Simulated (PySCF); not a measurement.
**Two runs on CH₁₀AsNSi₂**

System: CH₁₀AsNSi₂, SMILES C[AsH][Si@@H](N)[SiH3].
Method of run A: GIAO PBE0/pcSseg-1 NMR shielding, non-relativistic, gas phase (PySCF 2.14.0).

The geometry comes from this level: GFN2-xTB. Text and figures count atoms from 1; the logs count them from 0 in places.

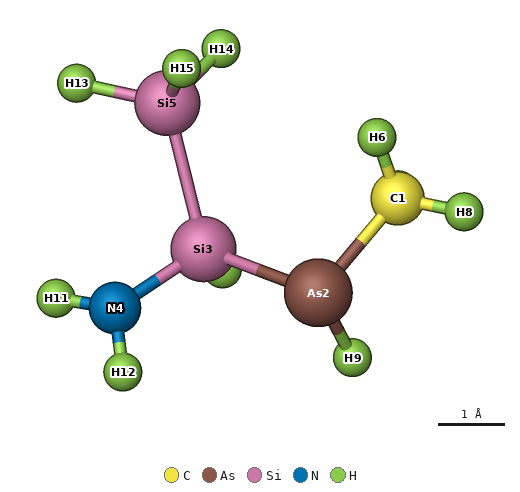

The structure (ball-and-stick view, seen at a tilt; atoms are numbered from 1 in the order of the input).

Input file, run A:
```
{"job": {"kind": "nmr", "xc": "PBE0", "basis": "pcSseg-1", "pop": false}, "charge": 0, "multiplicity": 1}
C      2.302802     0.533495    -0.385152
As     1.464014    -0.117481     1.280105
Si    -0.569714    -0.686322     0.266615
N     -1.643340    -0.945646     1.602967
Si    -1.494820     1.009570    -1.016082
H      1.886972     1.509444    -0.637875
H      2.133110    -0.140444    -1.223556
H      3.378028     0.653622    -0.250886
H      2.012216    -1.521629     1.144699
H     -0.433320    -1.908605    -0.579846
H     -2.609910    -1.162649     1.420696
H     -1.318107    -1.496724     2.382617
H     -2.953112     0.939801    -1.140023
H     -0.971995     0.992679    -2.388328
H     -1.187239     2.348879    -0.497864
```

The first line tells a small driver script what to run in PySCF; the rest is the geometry in Å.

Launched with:
```bash
OMP_NUM_THREADS=1 python <driver script> task.json out
```

Hardware: 1 CPU thread, shared host.

Output (run A):
```
coarse grid: 55176 points
cycle   1  E = -2912.7944408738  dE = -7.391e-01  |g| = 8.006e-01  |ddm| = 3.512e+00
cycle   2  E = -2912.7604749001  dE =  3.397e-02  |g| = 7.575e-01  |ddm| = 9.963e-01
cycle   3  E = -2912.8486190631  dE = -8.814e-02  |g| = 1.656e-01  |ddm| = 7.620e-01
cycle   4  E = -2912.8544979545  dE = -5.879e-03  |g| = 3.497e-02  |ddm| = 1.718e-01
cycle   5  E = -2912.8546395816  dE = -1.416e-04  |g| = 8.054e-03  |ddm| = 2.954e-02
cycle   6  E = -2912.8546547839  dE = -1.520e-05  |g| = 2.117e-03  |ddm| = 1.052e-02
cycle   7  E = -2912.8546560447  dE = -1.261e-06  |g| = 4.197e-04  |ddm| = 2.537e-03
final grid: 112848 points
cycle   8  E = -2912.8547026927  dE = -4.878e-08  |g| = 4.686e-04  |ddm| = 1.959e-03
cycle   9  E = -2912.8547026726  dE =  2.009e-08  |g| = 5.799e-04  |ddm| = 1.024e-03
cycle  10  E = -2912.8547027333  dE = -6.066e-08  |g| = 5.639e-05  |ddm| = 5.322e-04
cycle  11  E = -2912.8547027340  dE = -6.876e-10  |g| = 1.183e-05  |ddm| = 6.904e-05
converged SCF energy = -2912.8547027340

GIAO shielding tensors (ppm)
atom      isotropic    diamagn.    paramagn.     s11        s22        s33       span
  0 C      190.278     249.381     -59.103    179.557    192.207    199.072     19.515
  1 As    1778.940    2878.220   -1099.280   1675.512   1737.231   1924.077    248.566
  2 Si     374.004     879.547    -505.544    326.608    348.134    447.268    120.660
  3 N      258.760     314.979     -56.220    218.071    255.482    302.725     84.654
  4 Si     466.377     880.871    -414.494    452.538    463.573    483.022     30.484
  5 H       31.187      30.781       0.407     25.386     29.208     38.969     13.583
  6 H       30.427      30.964      -0.537     24.270     28.419     38.592     14.322
  7 H       30.733      28.297       2.436     24.353     27.409     40.437     16.084
  8 H       28.647      30.474      -1.827     21.654     24.059     40.228     18.574
  9 H       25.632      29.830      -4.198     22.252     23.916     30.728      8.476
 10 H       31.785      29.963       1.822     22.976     28.096     44.282     21.307
 11 H       31.656      30.343       1.313     22.830     29.890     42.248     19.417
 12 H       28.245      29.371      -1.126     24.710     25.894     34.132      9.422
 13 H       28.389      29.711      -1.322     24.756     26.643     33.768      9.012
 14 H       28.293      29.787      -1.494     24.517     27.120     33.242      8.726
```

Run B used a changed input.

The two runs side by side:

| quantity | run A | run B |
| --- | --- | --- |
| outcome | converged | converged |
| total energy (hartree) | −2912.854703 | −2912.854703 |
| HOMO (eV) | −6.99 | −6.99 |
| LUMO (eV) | −0.59 | −0.59 |
| dipole moment (D) | 1.22 | 1.22 |
| shielding of C1 (ppm) | 190.3 | 190.3 |
| shielding of As2 (ppm) | 1778.9 | 1779.0 |
| shielding of Si3 (ppm) | 374.0 | 374.0 |
| shielding of N4 (ppm) | 258.8 | 258.8 |
| shielding of Si5 (ppm) | 466.4 | 466.4 |
| shielding of H9 (ppm) | 28.6 | 28.6 |
| shielding of H11 (ppm) | 31.8 | 31.8 |
| SCF iterations | 11 | 15 |
| basis functions | 173 | 173 |
| wall time (shared host) | 22 s | 27 s |

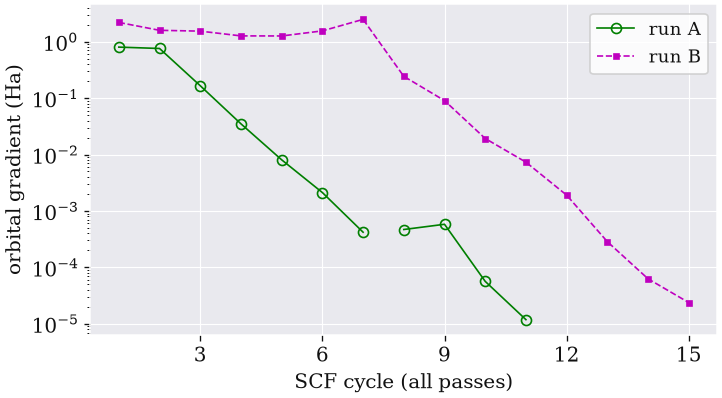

Convergence of the two runs: orbital gradient against the SCF cycle. A break in a curve parts two SCF passes (coarse and final grid). Run A takes 11 cycles in all, and run B takes 15.

Which change of the input explains these differences?

The change (lines with − go, lines with + come):
```diff
+"scf": {"guess": "huckel"
+"damp": 0.2}
```

Both reach the same energy, so the change doesn't alter the result. No shielding changes by as much as 0.05 ppm. The SCF takes 15 iterations against 11.

Output (run B):
```
damping 0.20 in the first 6 cycles
final grid: 112848 points
cycle   1  E = -2911.6301455546  dE = -4.739e-01  |g| = 2.193e+00  |ddm| = 4.190e+00
cycle   2  E = -2912.0521955807  dE = -4.221e-01  |g| = 1.590e+00  |ddm| = 3.458e+00
cycle   3  E = -2912.2505040656  dE = -1.983e-01  |g| = 1.537e+00  |ddm| = 2.914e+00
cycle   4  E = -2912.3689448166  dE = -1.184e-01  |g| = 1.266e+00  |ddm| = 2.510e+00
cycle   5  E = -2912.4575978077  dE = -8.865e-02  |g| = 1.262e+00  |ddm| = 2.246e+00
cycle   6  E = -2912.1011524495  dE =  3.564e-01  |g| = 1.553e+00  |ddm| = 2.510e+00
cycle   7  E = -2911.3776119334  dE =  7.235e-01  |g| = 2.483e+00  |ddm| = 3.489e+00
cycle   8  E = -2912.8377372767  dE = -1.460e+00  |g| = 2.429e-01  |ddm| = 2.272e+00
cycle   9  E = -2912.8525311709  dE = -1.479e-02  |g| = 9.029e-02  |ddm| = 3.433e-01
cycle  10  E = -2912.8546264689  dE = -2.095e-03  |g| = 1.922e-02  |ddm| = 1.195e-01
cycle  11  E = -2912.8546868785  dE = -6.041e-05  |g| = 7.319e-03  |ddm| = 2.340e-02
cycle  12  E = -2912.8547019307  dE = -1.505e-05  |g| = 1.905e-03  |ddm| = 1.093e-02
cycle  13  E = -2912.8547027188  dE = -7.881e-07  |g| = 2.853e-04  |ddm| = 2.042e-03
cycle  14  E = -2912.8547027329  dE = -1.409e-08  |g| = 6.262e-05  |ddm| = 3.730e-04
cycle  15  E = -2912.8547027339  dE = -9.750e-10  |g| = 2.374e-05  |ddm| = 1.133e-04
converged SCF energy = -2912.8547027339

GIAO shielding tensors (ppm)
atom      isotropic    diamagn.    paramagn.     s11        s22        s33       span
  0 C      190.280     249.381     -59.102    179.557    192.208    199.075     19.518
  1 As    1778.966    2878.220   -1099.254   1675.528   1737.263   1924.106    248.577
  2 Si     374.006     879.547    -505.541    326.610    348.136    447.272    120.662
  3 N      258.765     314.979     -56.214    218.074    255.487    302.736     84.662
  4 Si     466.376     880.871    -414.495    452.536    463.572    483.021     30.486
  5 H       31.187      30.781       0.407     25.385     29.208     38.969     13.584
  6 H       30.427      30.964      -0.537     24.269     28.419     38.592     14.323
  7 H       30.733      28.297       2.436     24.353     27.409     40.437     16.084
  8 H       28.647      30.474      -1.827     21.654     24.059     40.229     18.574
  9 H       25.632      29.830      -4.198     22.252     23.916     30.728      8.476
 10 H       31.785      29.963       1.822     22.976     28.096     44.283     21.307
 11 H       31.656      30.343       1.313     22.830     29.890     42.248     19.417
 12 H       28.245      29.371      -1.126     24.709     25.893     34.132      9.423
 13 H       28.389      29.711      -1.322     24.756     26.643     33.768      9.012
 14 H       28.293      29.787      -1.495     24.516     27.120     33.242      8.726
```

For both runs: Spin–orbit coupling is left out, which matters for the heavy atoms.

Hardware for the timed runs behind this: one thread of Arm Neoverse V2. The machines were shared with other jobs.
